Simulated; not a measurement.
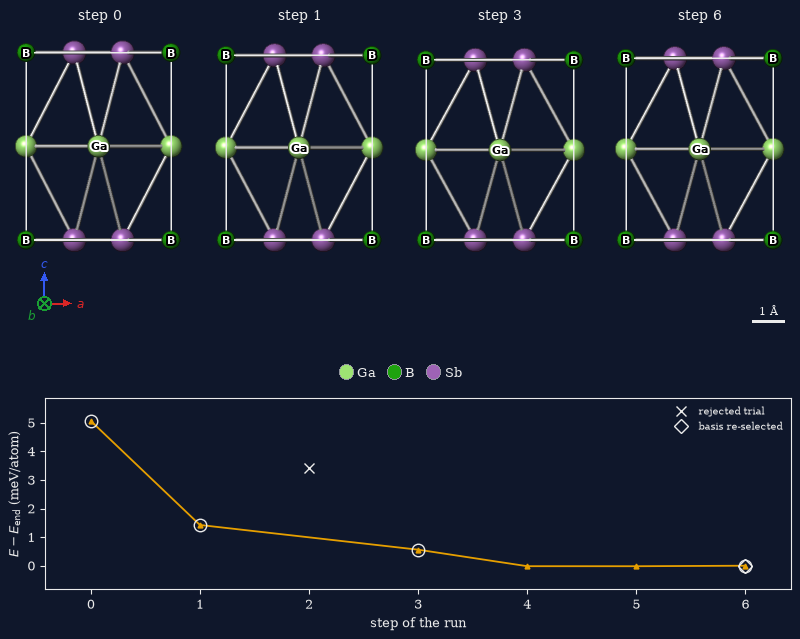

Frames of a relaxation of solid Ga₃BSb₂ (a generated structure, set up in P6/mmm), marked on the history of the run. Style: ball-and-stick. Shown: the cell of the calculation, along the b axis.

All numbers below come from an electronic-structure code, DFT PBE, scalar-relativistic, plane waves, PAW. Settings: plane-wave cutoff 420 eV; k-point mesh 12 × 12 × 6; occupations gaussian; smearing width 0.1 eV; no spin polarisation; cell and atoms relaxed; force threshold 0.01 eV/Å; at most 80 steps.

Q: What happens along the run?

A: Over 4 accepted moves (6 points after the start) the energy falls by 5.1 meV per atom. All forces vanish by symmetry, so only the cell relaxes. The pressure goes from 0.26 to 0.00 GPa. The line search rejected the trial step at point 2 of the run, counted from 0. The SCF was repeated once at an unchanged geometry on a basis and grid sized afresh for the cell, which shifted the energy by less than 0.05 meV per atom at most. No atom moves by more than 0.005 Å relative to the cell. The volume changes by −0.4 %, with a = b 5.251 → 5.324 Å (+1.4 %), c 5.881 → 5.702 Å (−3.1 %). Some distances before and after: Ga–Sb 3.308 → 3.239 Å, Sb–Sb 3.032 → 3.074 Å, B–Sb 3.032 → 3.074 Å, Ga–Ga 2.626 → 2.662 Å. The space group stays P6/mmm (No. 191). Cost: 87 s on 1 thread of AMD EPYC 9R45 96-Core Processor (Zen 5) (shared host), peak memory 0.71 GiB. Energy changes below include the shifts from bases selected anew. From step 0 to 1: volume −0.1 %, energy −3.6 meV per atom. From step 1 to 3: energy −0.9 meV per atom. From step 3 to 6: volume −0.2 %, energy −0.6 meV per atom.

```tsv
step	E − E(0), meV/atom	pressure, GPa	volume, Å³/atom	note
0	0.00	0.26	23.410	
1	-3.64	0.10	23.383	
2	-1.65	0.58	22.864	rejected
3	-4.50	-0.20	23.368	
4	-5.08	0.05	23.290	
5	-5.08	-0.01	23.326	
6	-5.06	0.00	23.326	same geometry, new basis
```
